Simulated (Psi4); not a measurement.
## Run report: HO, single-point calculation

- system: HO, multiplicity 2
- method: M06-2X/def2-SVP, UKS (Psi4 1.11)

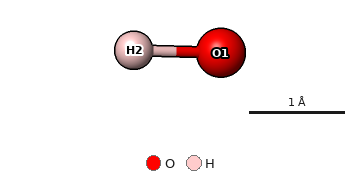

The input geometry (ball-and-stick view, seen at a tilt; atoms are numbered from 1 in the order of the input).

### Input file (calc.inp)
```
memory 1600 mb

molecule {
  0 2
  O      0.048300     0.728400     0.206900
  H      0.252100     0.969800    -0.704900
  symmetry c1
}

set basis def2-SVP
set reference uks

energy("m06-2x")
```

Hardware: 1 thread of Intel Xeon (Sapphire Rapids), 32 GiB of memory available, shared host.

Command:
```bash
psi4 -i calc.inp -o calc.out -n 1
```

### Output
```
Psi4 1.11 release

   => Loading Basis Set <=

    Name: DEF2-SVP
    Role: ORBITAL
    Keyword: BASIS

         ---------------------------------------------------------
                                   SCF
                              UKS Reference
                        1 Threads,   1525 MiB Core
         ---------------------------------------------------------

  ==> Geometry <==

    Molecular point group: c1
    Full point group: C_inf_v

    Geometry (in Angstrom), charge = 0, multiplicity = 2:

       Center              X                  Y                   Z               Mass
    ------------   -----------------  -----------------  -----------------  -----------------
         O            0.000000000000     0.000000000000     0.057198526051    15.994914619570
         H           -0.000000000000    -0.000000000000    -0.907782116241     1.007825032230

  Running in c1 symmetry.

  Rotational constants: A = ************  B =     19.09462  C =     19.09462 [cm^-1]
  Rotational constants: A = ************  B = 572442.45312  C = 572442.45312 [MHz]
  Nuclear repulsion =    4.387049335312029

  Charge       = 0
  Multiplicity = 2
  Electrons    = 9
  Nalpha       = 5
  Nbeta        = 4

  ==> Algorithm <==

  SCF Algorithm Type is DF.
  DIIS enabled.
  MOM disabled.
  Fractional occupation disabled.
  Guess Type is SAD.
  Energy threshold   = 1.00e-06
  Density threshold  = 1.00e-06
  Integral threshold = 1.00e-12

  ==> Primary Basis <==

  Basis Set: DEF2-SVP
    Blend: DEF2-SVP
    Number of shells: 9
    Number of basis functions: 19
    Number of Cartesian functions: 20
    Spherical Harmonics?: true
    Max angular momentum: 2

  ==> DFT Potential <==

   => LibXC <=

    Version 7.1.2

   => Composite Functional: M06-2X <=

    Deriv               =              1
    GGA                 =           TRUE
    Meta                =           TRUE

    Exchange Hybrid     =           TRUE
    MP2 Hybrid          =          FALSE

   => Exchange Functionals <=

    1.0000   XC_HYB_MGGA_X_M06_2X

   => Exact (HF) Exchange <=

    0.5400               HF

   => Correlation Functionals <=

    1.0000   XC_MGGA_C_M06_2X

   => LibXC Density Thresholds  <==

    XC_MGGA_C_M06_2X:  1.00E-12
    XC_HYB_MGGA_X_M06_2X:  1.00E-15

   => Molecular Quadrature <=

    Radial Scheme          =       TREUTLER
    Pruning Scheme         =           NONE
    Nuclear Scheme         =       TREUTLER

    Blocking Scheme        =         OCTREE
    BS radius alpha        =              1
    Pruning alpha          =              1
    Radial Points          =             75
    Spherical Points       =            302
    Total Points           =          44030
    Total Blocks           =            391
    Max Points             =            256
    Max Functions          =             19
    Weights Tolerance      =       1.00E-15

   => Loading Basis Set <=

    Name: (DEF2-SVP AUX)
    Role: JKFIT
    Keyword: DF_BASIS_SCF

  ==> Integral Setup <==

  DFHelper Memory: AOs need 0.000 GiB; user supplied 1.058 GiB.
  SCF_SUBTYPE=INCORE selected. In-core MEM_DF algorithm will be used.
  Using in-core AOs.

  ==> MemDFJK: Density-Fitted J/K Matrices <==

    J tasked:                   Yes
    K tasked:                   Yes
    wK tasked:                   No
    Memory [MiB]:              1083
    Algorithm:                 Core
    Schwarz Cutoff:           1E-12
    Mask sparsity (%):       0.0000
    Fitting Condition:        1E-10

   => Auxiliary Basis Set <=

  Basis Set: (DEF2-SVP AUX)
    Blend: DEF2-UNIVERSAL-JKFIT
    Number of shells: 31
    Number of basis functions: 95
    Number of Cartesian functions: 113
    Spherical Harmonics?: true
    Max angular momentum: 4

  Cached 100.0% of DFT collocation blocks in 0.060 [GiB].

  Minimum eigenvalue in the overlap matrix is 5.4128331212E-02.
  Reciprocal condition number of the overlap matrix is 1.7692721117E-02.
    Using symmetric orthogonalization.

  ==> Pre-Iterations <==

  SCF Guess: Superposition of Atomic Densities via on-the-fly atomic UHF (no occupation information).

   -------------------------
    Irrep   Nso     Nmo
   -------------------------
     A         19      19
   -------------------------
    Total      19      19
   -------------------------

  ==> Iterations <==

                           Total Energy        Delta E     RMS |[F,P]|

   @DF-UKS iter SAD:   -75.14967208140874   -7.51497e+01   0.00000e+00
   @DF-UKS iter   1:   -75.60654439353301   -4.56872e-01   1.28675e-02 ADIIS/DIIS
   @DF-UKS iter   2:   -75.61843843462377   -1.18940e-02   1.03651e-02 ADIIS/DIIS
   @DF-UKS iter   3:   -75.63300164036569   -1.45632e-02   6.77967e-04 ADIIS/DIIS
   @DF-UKS iter   4:   -75.63310730905573   -1.05669e-04   1.71823e-04 ADIIS/DIIS
   @DF-UKS iter   5:   -75.63311677385046   -9.46479e-06   4.51496e-05 DIIS
   @DF-UKS iter   6:   -75.63311781376343   -1.03991e-06   7.91624e-06 DIIS
   @DF-UKS iter   7:   -75.63311785159019   -3.78268e-08   1.13053e-06 DIIS
   @DF-UKS iter   8:   -75.63311785233668   -7.46496e-10   2.33432e-07 DIIS
  Energy and wave function converged.

  ==> Post-Iterations <==

   Electrons on quadrature grid:
      Nalpha   =    5.0000000292 ; deviation = 2.921e-08
      Nbeta    =    4.0000000336 ; deviation = 3.362e-08
      Ntotal   =    9.0000000628 ; deviation = 6.284e-08

   @Spin Contamination Metric:   1.980437925E-03
   @S^2 Expected:                7.500000000E-01
   @S^2 Observed:                7.519804379E-01
   @S   Expected:                5.000000000E-01
   @S   Observed:                5.000000000E-01

    Orbital Energies [Eh]
    ---------------------

    Alpha Occupied:

       1A    -19.683136     2A     -1.108151     3A     -0.545337
       4A     -0.484339     5A     -0.419448

    Alpha Virtual:

       6A      0.096083     7A      0.629451     8A      0.927641
       9A      0.951141    10A      0.974237    11A      1.085023
      12A      1.441475    13A      1.456217    14A      2.239631
      15A      2.646889    16A      2.647130    17A      2.972455
      18A      3.016384    19A      3.691534

    Beta Occupied:

       1A    -19.665875     2A     -1.027699     3A     -0.512444
       4A     -0.384506

    Beta Virtual:

       5A     -0.068356     6A      0.099673     7A      0.638458
       8A      0.966362     9A      0.988073    10A      1.011832
      11A      1.099113    12A      1.458681    13A      1.462187
      14A      2.258016    15A      2.708743    16A      2.740927
      17A      3.023162    18A      3.033058    19A      3.731458

    Final Occupation by Irrep:
              A
    DOCC [     4 ]
    SOCC [     1 ]
    NA   [     5 ]
    NB   [     4 ]

  @DF-UKS Final Energy:   -75.63311785233668

   => Energetics <=

    Nuclear Repulsion Energy =              4.3870493353120290
    One-Electron Energy =                -112.6978145912720493
    Two-Electron Energy =                  36.9286753618025401
    DFT Exchange-Correlation Energy =      -4.2510279581792094
    Empirical Dispersion Energy =           0.0000000000000000
    VV10 Nonlocal Energy =                  0.0000000000000000
    Total Energy =                        -75.6331178523366816

  UHF NO Occupations:
  HONO-2 :    3  A 1.9997350
  HONO-1 :    4  A 1.9994433
  HONO-0 :    5  A 1.0000000
  LUNO+0 :    6  A 0.0005567
  LUNO+1 :    7  A 0.0002650
  LUNO+2 :    8  A 0.0001687
  LUNO+3 :    9  A 0.0000000

Computation Completed

Properties will be evaluated at   0.000000,   0.000000,   0.000000 [a0]

Properties computed using the SCF density matrix

 Multipole Moments:

 ------------------------------------------------------------------------------------
     Multipole            Electronic (a.u.)      Nuclear  (a.u.)        Total (a.u.)
 ------------------------------------------------------------------------------------

 L = 1.  Multiply by 2.5417464519 to convert [e a0] to [Debye]
 Dipole X            :          0.0000000           -0.0000000            0.0000000
 Dipole Y            :         -0.0000000           -0.0000000           -0.0000000
 Dipole Z            :          0.1585429           -0.8507432           -0.6922002
 Magnitude           :                                                    0.6922002

 ------------------------------------------------------------------------------------

	total time  =          1 seconds =       0.02 minutes

    Psi4 run time: 0:00:01.50
```

### Key numbers

- outcome: converged
- total energy: −75.633118 hartree
- basis functions: 19
- ⟨S²⟩: 0.752
- dipole moment: 1.76 D
- wall time: 2.5 s
- peak memory: 0.26 GiB
